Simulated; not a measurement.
**AlH₆NO: density, localisation and related maps**

Input

```
crystal:
  periodic: [false, false, false]
  atoms:
    - { symbol: Al, position_ang: [-0.01341, -0.415368, 0.00119] }
    - { symbol: O, position_ang: [-0.170633, -0.342835, 1.770147] }
    - { symbol: H, position_ang: [-1.065201, -0.476062, 2.135165] }
    - { symbol: H, position_ang: [1.490809, -0.512659, -0.52437] }
    - { symbol: H, position_ang: [-1.340259, -0.592304, -0.88713] }
    - { symbol: "N", position_ang: [0.140804, 2.540016, 0.924573] }
    - { symbol: H, position_ang: [1.053673, 2.970803, 1.135087] }
    - { symbol: H, position_ang: [-0.563055, 3.287797, 1.006686] }
    - { symbol: H, position_ang: [-0.035329, 1.866111, 1.707951] }
basis:
  gaussian: { orbitals: cc-pVDZ }
hamiltonian:
  xc: pbe
  dispersion: d4
relax:
  f_tol: 0.03
  max_steps: 50
output:
  orbitals: {}
```

Command:

```sh
dft run input.yaml --threads 1 --pin off --max-ram 2048MiB --backend cpu --events-out ev --progress --plain --runs-dir out
```

The fields are those of the run's last geometry, not of the input's.

Method: RKS PBE-D4/cc-pVDZ.

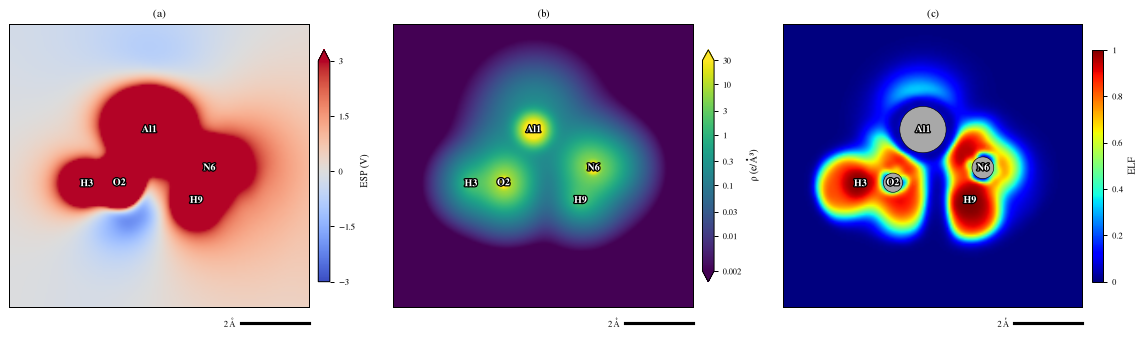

Figure 1. (a) electrostatic potential; (b) total electron density; (c) electron localisation function on the plane of atoms O2, Al1 and N6. Grey discs cover the atomic cores in the ELF map.

> What do the fields say about this system?

- The section cuts through Al, O, H and N sites.
- Al–O (1.79 Å): the density is about 0.66 e/Å³ at the midpoint; the ELF peaks at about 0.85 in the valence shell of O, 0.6 Å from its nucleus, and is about 0.45 at the midpoint.
- Al–N (2.08 Å): ρ is about 0.42 e/Å³ halfway; the ELF peaks at about 0.95 in the valence shell of N, 0.7 Å from its nucleus, and is about 0.70 at the midpoint.
- O–H (0.97 Å): ρ is about 3.5 e/Å³ halfway; the ELF climbs to about 1 towards the hydrogen, as it does in any bond to H: a covalent bond by its length.
- N–H (1.04 Å): the density is about 2.8 e/Å³ at the midpoint; the ELF climbs to about 1 towards the hydrogen (a covalent bond by its length).
- The ELF also peaks beside O2, away from the bonds: lone-pair regions.
- In this plane, outside the dense part of the molecule, the potential is most negative (−2.0 V) near O2.

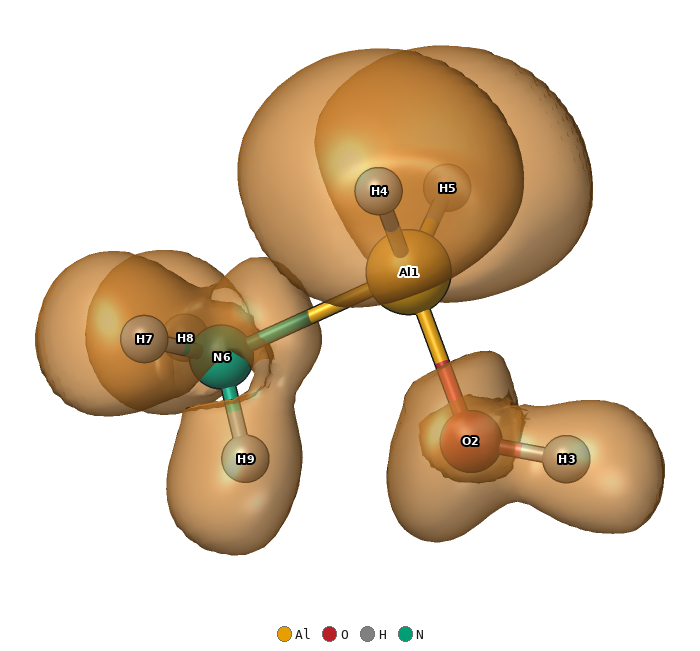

Figure 2. Isosurface of the electron localisation function at 0.75 (orange), seen at a tilt. Core shells and regions of very low density are left out.

> Where are the electrons localised?

At this value the surface marks out two regions around hydrogen nuclei, one joined region spread over several atoms (H, N), in which their bonds and any lone pairs are merged and one joined region spread over several atoms (H, O), in which their bonds and any lone pairs are merged.

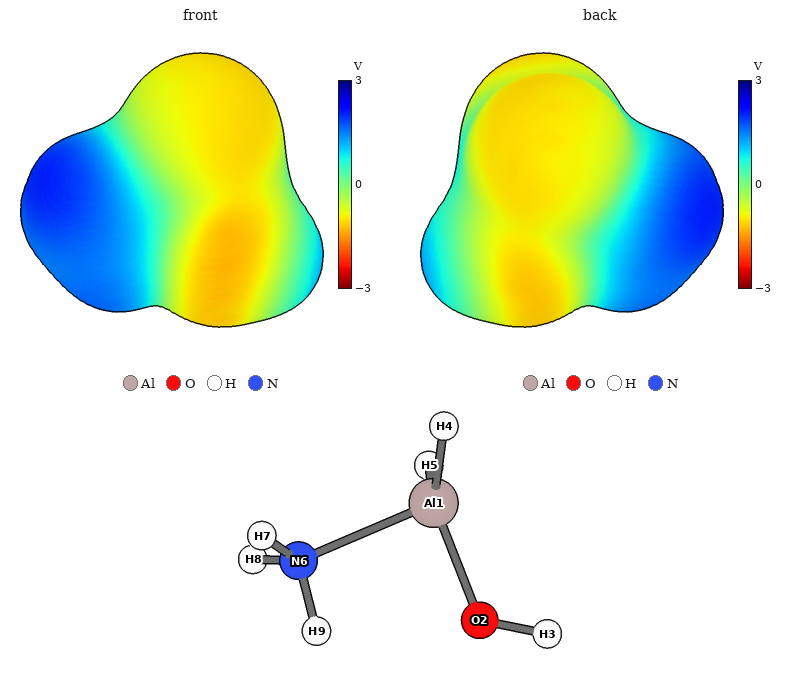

Figure 3. The electrostatic potential painted on the density surface at 0.001 e/bohr³, seen from the front and from behind; red is negative and blue positive. The bare structure is drawn below in the same view.

> Where is the surface potential most negative and most positive?

The most negative region (about −1.3 V) lies over O2, the most positive (about +2.1 V) over H7 and H8. O2 is a likely acceptor of a hydrogen bond.

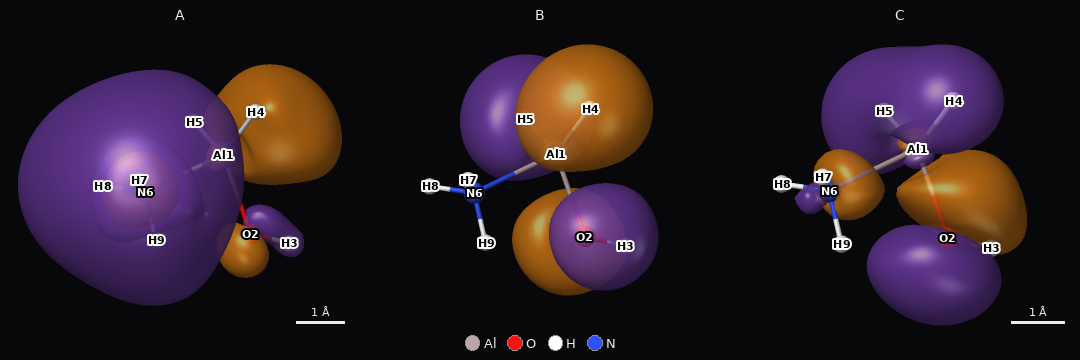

Figure 4. Three frontier orbitals at ±0.06 Å⁻³ᐟ² (orange and purple are the two phases), in no order.

> Which picture is the HOMO−1, the HOMO and the LUMO?

C is the HOMO−1 (−6.36 eV). Its weight (Hirshfeld) is mainly on O2 (about 60 %), Al1 (about 15 %), H5 (about 10 %) and H4 (about 5 %). B is the HOMO (−5.35 eV). Its weight (Hirshfeld) is mainly on O2 (about 45 %), H4 (about 15 %), Al1 (about 15 %) and H5 (about 15 %). A is the LUMO (−0.38 eV). By Hirshfeld shares it lies mainly on Al1 (about 25 %), N6 (about 20 %), H7 (about 20 %), H8 (about 20 %) and H9 (about 10 %).

> What is the HOMO–LUMO gap?

4.97 eV between the orbital energies.

Cost: the PBE-D4/cc-pVDZ relaxation behind this (9 atoms in its input) needed 68 s on one thread of AMD EPYC 7R43 (Zen 3), with a peak memory of 0.14 GiB. The host was shared, so the time is rough. The program was a development build.
